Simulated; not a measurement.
# Layer-resolved density of states of Ta(111)

The density of states of Ta(111), projected onto the atoms of each layer (r²SCAN, 18 × 18 k-points in the plane). Symbols along the top name the layers, the dashed line is the Fermi level. The brightest or darkest 1 % of values share one colour.

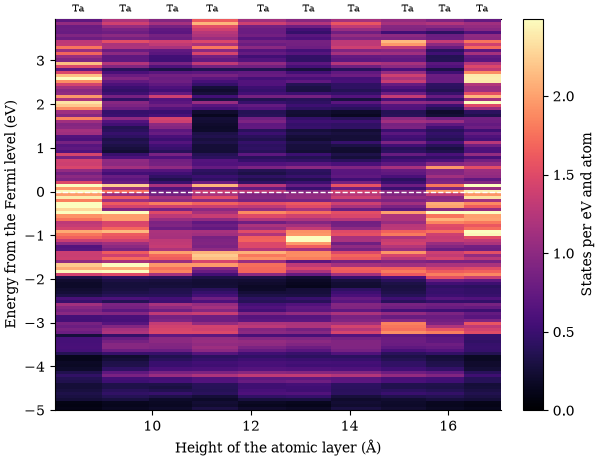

Within 1 eV of the Fermi level the lowest layer holds 1.78 states per eV and atom, the topmost 1.53 and the middle one 0.92. Near the lower face the layers keep the bulk's spacing, near the upper one they are relaxed. Spin–orbit coupling is left out.

Unless a measurement is named, the values are calculated.

Run time: 1.7 min on 4 threads of Intel Xeon Platinum 8488C (Sapphire Rapids), shared host (SCF and DOS, r2SCAN, Ta, 10 atoms, k-mesh 18×18×1, cutoff 500 eV).
